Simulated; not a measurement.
**Run report: AlPH₅Cl, geometry relaxation**

System: AlPH₅Cl.
Method: RKS PBE/def2-SVP.

The input holds or restrains some coordinates. It belongs to a series of runs on one base structure; here: pulled along the bonds that form and break, towards end B. Figures and captions count atoms from 1; the log counts them from 0 in places.

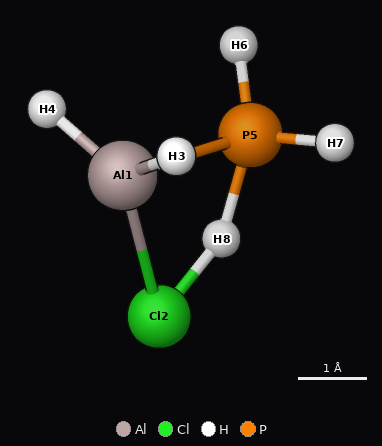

*The input geometry (ball-and-stick view, seen at a tilt; atoms are numbered from 1 in the order of the input). Sticks mark near contacts.*

Bond lengths as drawn: Al–Cl 2.58 Å, Al–H 1.56 Å, Al–P 2.58 Å, Cl–H 1.54 Å and H–P 1.42 to 1.61 Å.

The input
```yaml
crystal:
  periodic: [false, false, false]
  atoms:
    - { symbol: Al, position_ang: [0.0, 0.0, 0.0] }
    - { symbol: Cl, position_ang: [0.0, 0.0, 2.58] }
    - { symbol: H, position_ang: [1.351, 0.0, -0.78] }
    - { symbol: H, position_ang: [-1.351, 0.0, -0.78] }
    - { symbol: P, position_ang: [0.1078, -2.446, 0.8135] }
    - { symbol: H, position_ang: [-0.6605, -3.268, -0.0528] }
    - { symbol: H, position_ang: [1.4574, -2.8876, 0.8103] }
    - { symbol: H, position_ang: [0.0643, -1.4594, 2.0809] }
basis:
  gaussian: { orbitals: def2-SVP }
hamiltonian:
  xc: pbe
relax:
  f_tol: 0.15
  max_steps: 25
  restrain:
    - { distance: [0, 4], at: 2.28, k: 30.0 }
    - { distance: [7, 1], at: 1.37, k: 30.0 }
    - { distance: [0, 1], at: 3.43, k: 30.0 }
    - { distance: [7, 4], at: 2.62, k: 30.0 }
output:
  orbitals: {}
```

Run on 1 thread of Arm Neoverse V1, 24 GiB of memory available, shared host.

Launch command:
```bash
dft run input.yaml --threads 1 --pin off --max-ram 2048MiB --backend cpu --events-out ev --progress --plain --runs-dir out
```

The program's output
```
The last accepted step is kept in [file] (removed where the run ends without a failure and the disk answers)
Engine: dft, aarch64-unknown-linux-gnu
Functional definition: PBE
  parameter kappa = 0.804
  parameter beta = 0.06672455060314922
  exchange = pbe_x(kappa = kappa, mu = beta*pi^2/3)
  correlation = pbe_c(beta = beta)
885 factors; their error is unknown
mean field evaluation 1: about -28465.2226 eV, gradient 1.8e1 eV
mean field evaluation 2: about -28465.3734 eV, gradient 1.7e1 eV
mean field evaluation 4: about -28466.6171 eV, gradient 1.6e0 eV
mean field evaluation 8: about -28466.6272 eV, gradient 2.4e-2 eV
mean field evaluation 16: about -28466.5912 eV, gradient 5.2e-5 eV
mean field -28466.59124061 eV, -1046.1279327440 hartree, gradient 5.2e-5 eV, S^2 0.000000; 0 other end points of the search recorded, 0 dependent functions left out
the calculation of the forces begins
reference -28466.59127732 eV, -1046.1279340930 hartree; 25, 25 occupied and 54, 54 virtual orbitals, 885 factors
relax step   1: F+E_penalty+E_count = -28466.59124061 eV  Δ(F+E_penalty+E_count) = +0.000e0 eV  max|allowed force component| = 1.974e0 eV/Å  E_restraint = 28.04086408 eV  max|allowed force component, restraints' pulls added| = 2.734e1 eV/Å  Δτ_max = 0.0000 Å  (24 SCF iters, accepted)
  distance Al 0 - P 4 = 2.5800 Å
  distance H 7 - Cl 1 = 1.5437 Å
  distance Al 0 - Cl 1 = 2.5800 Å
  distance H 7 - P 4 = 1.6067 Å
these checks for a lower state are left out or cut short: starts, cluster_reference, orbital_swaps, neighbouring_geometries, increment
885 factors; their error is unknown
mean field -28466.36277433 eV, -1046.1195367629 hartree, gradient 1.2e-5 eV, S^2 0.000000; 0 other end points of the search recorded, 0 dependent functions left out
[... from here on the field's lines of each further geometry are left out, up to the last ...]
relax step   2: F+E_penalty+E_count = -28466.36277433 eV  Δ(F+E_penalty+E_count) = +2.285e-1 eV  max|allowed force component| = 2.612e0 eV/Å  E_restraint = 12.15601458 eV  max|allowed force component, restraints' pulls added| = 1.732e1 eV/Å  Δτ_max = 0.1948 Å  (31 SCF iters, accepted)
relax step   3: F+E_penalty+E_count = -28466.25588840 eV  Δ(F+E_penalty+E_count) = +1.069e-1 eV  max|allowed force component| = 2.748e0 eV/Å  E_restraint = 3.40987987 eV  max|allowed force component, restraints' pulls added| = 9.017e0 eV/Å  Δτ_max = 0.1947 Å  (31 SCF iters, accepted)
relax step   4: F+E_penalty+E_count = -28466.49546387 eV  Δ(F+E_penalty+E_count) = -2.396e-1 eV  max|allowed force component| = 1.309e0 eV/Å  E_restraint = 0.13885312 eV  max|allowed force component, restraints' pulls added| = 1.552e0 eV/Å  Δτ_max = 0.1946 Å  (31 SCF iters, accepted)
relax step   5: F+E_penalty+E_count = -28466.81322284 eV  Δ(F+E_penalty+E_count) = -3.178e-1 eV  max|allowed force component| = 1.286e0 eV/Å  E_restraint = 0.00353859 eV  max|allowed force component, restraints' pulls added| = 9.789e-1 eV/Å  Δτ_max = 0.1945 Å  (26 SCF iters, accepted)
relax step   6: F+E_penalty+E_count = -28467.02329717 eV  Δ(F+E_penalty+E_count) = -2.101e-1 eV  max|allowed force component| = 1.044e0 eV/Å  E_restraint = 0.00428578 eV  max|allowed force component, restraints' pulls added| = 7.179e-1 eV/Å  Δτ_max = 0.1999 Å  (29 SCF iters, accepted)
relax step   7: F+E_penalty+E_count = -28467.05977041 eV  Δ(F+E_penalty+E_count) = -3.647e-2 eV  max|allowed force component| = 1.129e0 eV/Å  E_restraint = 0.00577651 eV  max|allowed force component, restraints' pulls added| = 9.303e-1 eV/Å  Δτ_max = 0.1837 Å  (25 SCF iters, accepted)
relax step   8: F+E_penalty+E_count = -28467.10567149 eV  Δ(F+E_penalty+E_count) = -4.590e-2 eV  max|allowed force component| = 7.676e-1 eV/Å  E_restraint = 0.01785484 eV  max|allowed force component, restraints' pulls added| = 1.641e-1 eV/Å  Δτ_max = 0.1998 Å  (25 SCF iters, accepted)
relax step   9: F+E_penalty+E_count = -28467.09942380 eV  Δ(F+E_penalty+E_count) = +6.248e-3 eV  max|allowed force component| = 9.369e-1 eV/Å  E_restraint = 0.01377863 eV  max|allowed force component, restraints' pulls added| = 2.784e-1 eV/Å  Δτ_max = 0.2000 Å  (26 SCF iters, rejected (line search))
the calculation of the forces begins
reference -28467.11739894 eV, -1046.1472687058 hartree; 25, 25 occupied and 54, 54 virtual orbitals, 885 factors
relax step  10: F+E_penalty+E_count = -28467.11735987 eV  Δ(F+E_penalty+E_count) = -1.169e-2 eV  max|allowed force component| = 8.250e-1 eV/Å  E_restraint = 0.01714841 eV  max|allowed force component, restraints' pulls added| = 1.630e-2 eV/Å  Δτ_max = 0.1000 Å  (25 SCF iters, accepted)
  distance Al 0 - P 4 = 2.3001 Å
  distance H 7 - Cl 1 = 1.3436 Å
  distance Al 0 - Cl 1 = 3.4239 Å
  distance H 7 - P 4 = 2.6177 Å
885 factors; their error is unknown
mean field evaluation 96: about -28467.1174 eV, gradient 5.2e-4 eV
```

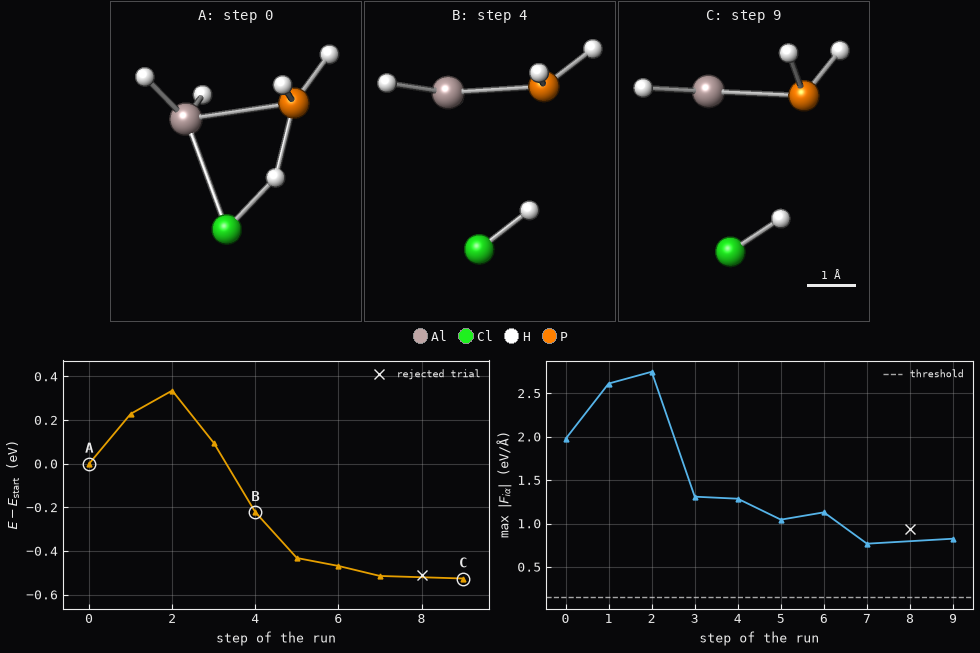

*Frames of the restrained relaxation (ball-and-stick view, seen at a tilt) above the curves, on which the letters mark them (the first geometry is step 0 here and step 1 in the log).*

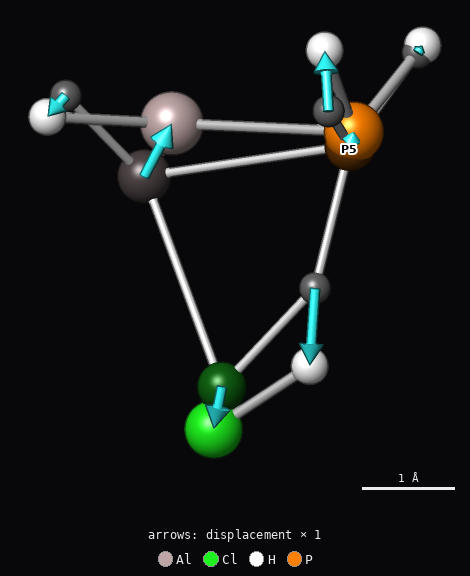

*Start (faint) and end (solid) with the displacements as teal arrows, at true length (ball-and-stick view, seen at a tilt). The two geometries are laid on each other by the best rigid fit.*

After 9 geometry steps the energy has fallen by 0.526 eV. The largest force component goes from 2 to 0.83 eV/Å. The line search rejected the trial step at point 8 (counted from 0) and went back. The atom that moves furthest after the best rigid fit is H8 (0.86 Å). Largest moves by element: H 0.86 Å, Al 0.68 Å, Cl 0.48 Å, P 0.19 Å. Among the contacts that change: P5–H8 1.607 → 2.618 Å, Al1–Cl2 2.580 → 3.424 Å, Al1–P5 2.580 → 2.300 Å, Cl2–H8 1.544 → 1.344 Å. Bonds break: Al1–Cl2 (2.58 → 3.42 Å), P5–H8 (1.61 → 2.62 Å). Among the angles that change: H3–Al1–P5 97.0° → 119.0°, H4–Al1–P5 101.2° → 118.3°, H6–P5–H7 109.4° → 96.7°. (Atoms are counted from 1 in the order of the input.)

```
mean field -28467.11735987 eV, -1046.1472672702 hartree, gradient 1.1e-5 eV, S^2 0.000000; 1 other end points of the search recorded, 0 dependent functions left out
the calculation of the forces begins
reference -28467.11739894 eV, -1046.1472687058 hartree; 25, 25 occupied and 54, 54 virtual orbitals, 885 factors
Total energy: -28467.11739894 eV, -1046.1472687058 hartree
Atom 0 at     0.094717    -0.553541    -0.362567 Å, force    -0.025310     0.566977    -0.114829 eV/Å
Atom 1 at    -0.090504     0.294411     2.949464 Å, force     0.015875    -0.825004    -0.265896 eV/Å
Atom 2 at     1.448668     0.254997    -0.622360 Å, force     0.006789    -0.001669     0.003039 eV/Å
Atom 3 at    -1.336114    -0.017855    -0.833177 Å, force    -0.009605     0.000612     0.012908 eV/Å
Atom 4 at     0.197487    -2.584085     0.712924 Å, force     0.014161    -0.498234     0.330490 eV/Å
Atom 5 at    -0.701226    -3.332239    -0.120942 Å, force    -0.000249     0.016301     0.009917 eV/Å
Atom 6 at     1.414294    -3.080889     0.136033 Å, force     0.004442     0.003669    -0.002648 eV/Å
Atom 7 at    -0.058322    -1.041798     2.812525 Å, force    -0.006105     0.737348     0.027019 eV/Å
Dipole moment:     0.029298    -0.287360    -0.130111 e Å
```

Trajectory as extended XYZ (Å, eV, eV/Å), 10 frames, from step=1 to step=10
```
8
Properties=species:S:1:pos:R:3:forces:R:3 step=1 energy=-28466.59124
Al    0.0000    0.0000    0.0000    0.2788  -1.9743   0.8081
Cl    0.0000    0.0000    2.5800    0.1282   1.4838  -0.5273
H     1.3510    0.0000   -0.7800    0.6265   0.7566   0.0636
H    -1.3510    0.0000   -0.7800   -0.6500   0.5227   0.1358
P     0.1078   -2.4460    0.8135    0.3129   0.8514  -0.5227
H    -0.6605   -3.2680   -0.0528    0.0127  -0.4353   0.2201
H     1.4574   -2.8876    0.8103    0.0159  -0.2961  -0.4178
H     0.0643   -1.4594    2.0809   -0.7250  -0.9088   0.2403
8
Properties=species:S:1:pos:R:3:forces:R:3 step=2 energy=-28466.36277
Al    0.0052   -0.0934   -0.1344    0.1747  -2.1286   1.0660
Cl    0.0017    0.0102    2.7535    0.1321   0.2931  -0.7620
H     1.3676    0.0080   -0.7870    1.1817   0.9034  -0.2358
H    -1.3664    0.0051   -0.7854   -1.0790   0.5957  -0.1348
P     0.1214   -2.4621    0.6548    0.5319   2.6120   1.7692
H    -0.6722   -3.2898   -0.0687   -0.6059  -1.4141  -0.8703
H     1.4615   -2.8946    0.8017    0.0945  -0.4663  -0.6111
H     0.0503   -1.3445    2.2375   -0.4299  -0.3952  -0.2212
8
Properties=species:S:1:pos:R:3:forces:R:3 step=3 energy=-28466.25589
Al    0.0105   -0.1966   -0.2507    0.0625  -2.0048   0.7238
Cl    0.0028    0.0261    2.8894    0.0890   0.1332  -0.3840
H     1.3912    0.0245   -0.7932    1.3411   0.9954  -0.2455
H    -1.3869    0.0158   -0.7894   -1.1386   0.6077  -0.2025
P     0.1381   -2.4589    0.5103    0.9687   2.7477   1.9393
H    -0.6858   -3.3198   -0.0905   -0.9798  -1.8616  -1.0135
H     1.4622   -2.9032    0.7895   -0.1184  -0.4595  -0.5983
H     0.0369   -1.2489    2.4066   -0.2245  -0.1582  -0.2192
8
Properties=species:S:1:pos:R:3:forces:R:3 step=4 energy=-28466.49546
Al    0.0185   -0.3159   -0.3707    0.0936  -0.8381  -0.0088
Cl    0.0048    0.0796    2.9953    0.0471  -0.1018  -0.1873
H     1.4462    0.0893   -0.7931    0.5837   0.7539   0.0196
H    -1.4294    0.0507   -0.7926   -0.4757   0.3797  -0.0721
P     0.1600   -2.4526    0.3900    0.6244   1.2759   1.3091
H    -0.7021   -3.3880   -0.1032   -0.5372  -1.2362  -0.3884
H     1.4555   -2.9329    0.7549   -0.2317  -0.3511  -0.5053
H     0.0156   -1.1913    2.5913   -0.1042   0.1176  -0.1668
8
Properties=species:S:1:pos:R:3:forces:R:3 step=5 energy=-28466.81322
Al    0.0445   -0.3936   -0.4244    0.1925  -0.0726  -0.2109
Cl    0.0208    0.1748    2.9652   -0.0421  -0.9766  -0.3495
H     1.4750    0.2500   -0.7338   -0.1282   0.1701   0.1285
H    -1.4228    0.1026   -0.7816   -0.0053   0.1126   0.0095
P     0.1265   -2.4994    0.4503    0.6574   0.4304   1.2856
H    -0.6818   -3.5009   -0.0732   -0.2726  -0.5844  -0.4377
H     1.4602   -3.0367    0.5905   -0.4271  -0.0052  -0.4091
H    -0.0533   -1.1579    2.6788    0.0255   0.9257  -0.0164
8
Properties=species:S:1:pos:R:3:forces:R:3 step=6 energy=-28467.02330
Al    0.0670   -0.5167   -0.4066    0.1067   0.6059  -0.1274
Cl    0.0396    0.2893    2.9346   -0.0917  -1.0443  -0.3643
H     1.4375    0.3106   -0.5963   -0.1596  -0.1232   0.0093
H    -1.3847    0.0539   -0.7572    0.0245  -0.0110  -0.0465
P     0.1003   -2.5791    0.5834    0.6085  -0.2898   0.8528
H    -0.6698   -3.4911   -0.1794   -0.0451  -0.1339  -0.2854
H     1.4524   -3.0862    0.3970   -0.5163   0.0985  -0.1409
H    -0.0733   -1.0418    2.6963    0.0731   0.8978   0.1024
8
Properties=species:S:1:pos:R:3:forces:R:3 step=7 energy=-28467.05977
Al    0.0752   -0.5357   -0.4401    0.0642   0.6385   0.0353
Cl    0.0656    0.2308    2.8994   -0.1685  -1.1288  -0.1302
H     1.4264    0.3046   -0.6666   -0.0846  -0.0981  -0.0281
H    -1.3699    0.0227   -0.8369    0.0064  -0.0212  -0.0593
P     0.1071   -2.5432    0.6755    0.4201  -0.5665   0.4311
H    -0.6684   -3.3848   -0.1867    0.0919  -0.0447  -0.0907
H     1.4459   -3.0371    0.3687   -0.4977   0.0965  -0.0394
H    -0.1128   -1.1183    2.8585    0.1684   1.1242  -0.1186
8
Properties=species:S:1:pos:R:3:forces:R:3 step=8 energy=-28467.10567
Al    0.0783   -0.5391   -0.3437    0.0109   0.4966  -0.2788
Cl    0.0045    0.2861    2.9795   -0.1063  -0.7676  -0.3163
H     1.4248    0.2736   -0.6151    0.0384   0.0126   0.0534
H    -1.3355   -0.0245   -0.8801   -0.0535   0.0151   0.0798
P     0.1810   -2.5852    0.7001   -0.0186  -0.5125   0.4076
H    -0.6951   -3.3650   -0.1320    0.0533   0.0768  -0.0004
H     1.4257   -3.0698    0.1726   -0.0377   0.0214  -0.0135
H    -0.1147   -1.0371    2.7907    0.1135   0.6574   0.0682
8
Properties=species:S:1:pos:R:3:forces:R:3 step=9 energy=-28467.09942 accepted=F
Al    0.1162   -0.5711   -0.3838   -0.1682   0.6475   0.0541
Cl   -0.1776    0.2911    2.9159    0.1566  -0.9369  -0.2139
H     1.4728    0.2001   -0.7244    0.0205  -0.0023  -0.0255
H    -1.3388    0.0286   -0.6873    0.0566  -0.0284  -0.0931
P     0.1747   -2.5888    0.7184    0.0821  -0.4467   0.2977
H    -0.6737   -3.3148   -0.1835   -0.0125  -0.0424   0.0103
H     1.4246   -3.0602    0.1943    0.0036  -0.0639  -0.0269
H    -0.0292   -1.0458    2.8225   -0.1386   0.8730  -0.0027
8
Properties=species:S:1:pos:R:3:forces:R:3 step=10 energy=-28467.11736
Al    0.0947   -0.5535   -0.3626   -0.0253   0.5670  -0.1148
Cl   -0.0905    0.2944    2.9495    0.0159  -0.8250  -0.2659
H     1.4487    0.2550   -0.6224    0.0068  -0.0017   0.0030
H    -1.3361   -0.0179   -0.8332   -0.0096   0.0006   0.0129
P     0.1975   -2.5841    0.7129    0.0142  -0.4982   0.3305
H    -0.7012   -3.3322   -0.1209   -0.0002   0.0163   0.0099
H     1.4143   -3.0809    0.1360    0.0044   0.0037  -0.0026
H    -0.0583   -1.0418    2.8125   -0.0061   0.7373   0.0270
```

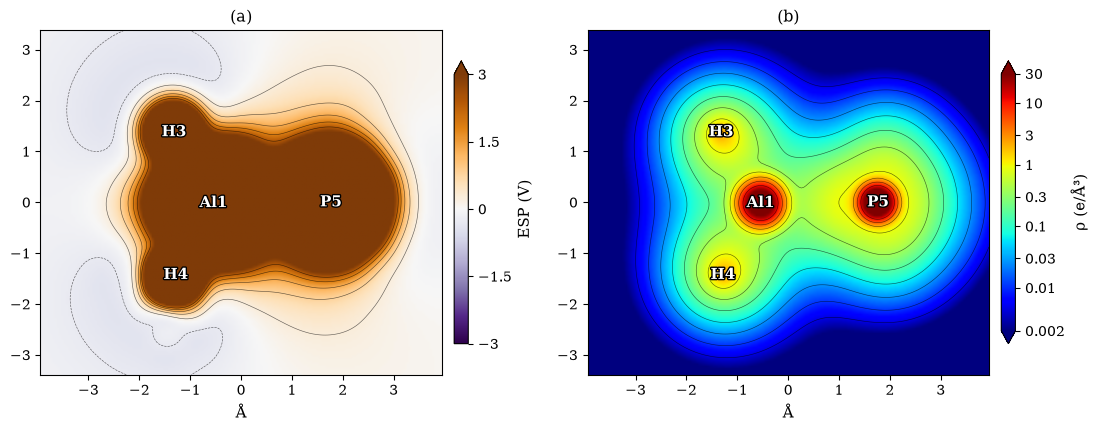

*(a) molecular electrostatic potential; (b) electron density on the plane of atoms H3, Al1 and H4.*

Al–P (2.30 Å): ρ is about 0.6 e/Å³ halfway. Al–H (1.60 Å): ρ at the midpoint is about 0.53 e/Å³.

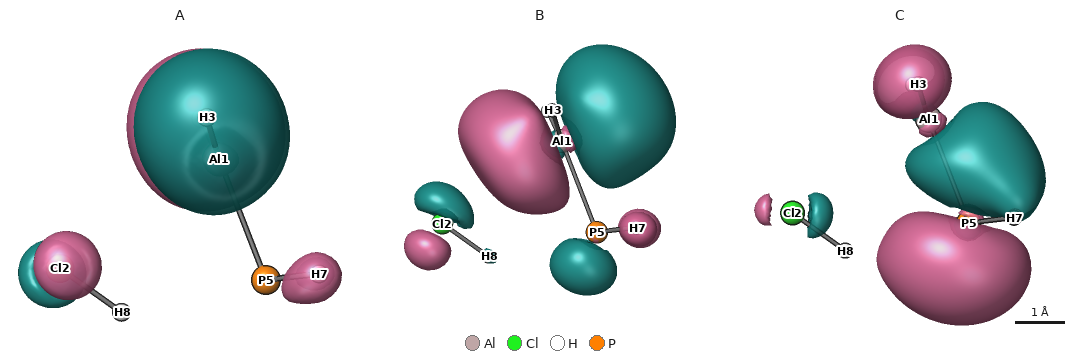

*Three frontier orbitals at ±0.08 Å⁻³ᐟ² (teal and pink are the two phases).*

A is the HOMO−1 (−7.25 eV). It lies mainly on Al1 (35 %), H4 (30 %) and H3 (30 %). C is the HOMO (−6.27 eV). B is the LUMO (−2.17 eV). Its weight (Hirshfeld) is mainly on Al1 (70 %) and P5 (10 %). The HOMO–LUMO gap is 4.10 eV between the orbital energies.

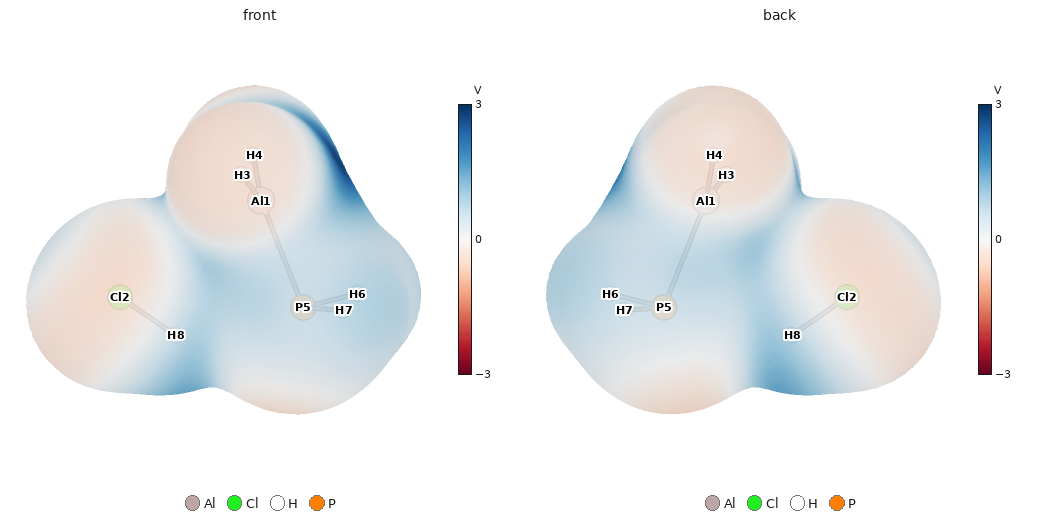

*The electrostatic potential painted on the density surface at 0.002 e/bohr³, seen face on and from behind; red is negative and blue positive.*

Summary

- outcome: converged under the restraints of the input
- total energy: −28467.1174 eV
- mean-field energy: −28467.1174 eV
- largest force (length of the vector) at the end, held atoms and coordinates included: 0.867 eV/Å
- wall time: 26 s
- peak memory: 0.14 GiB
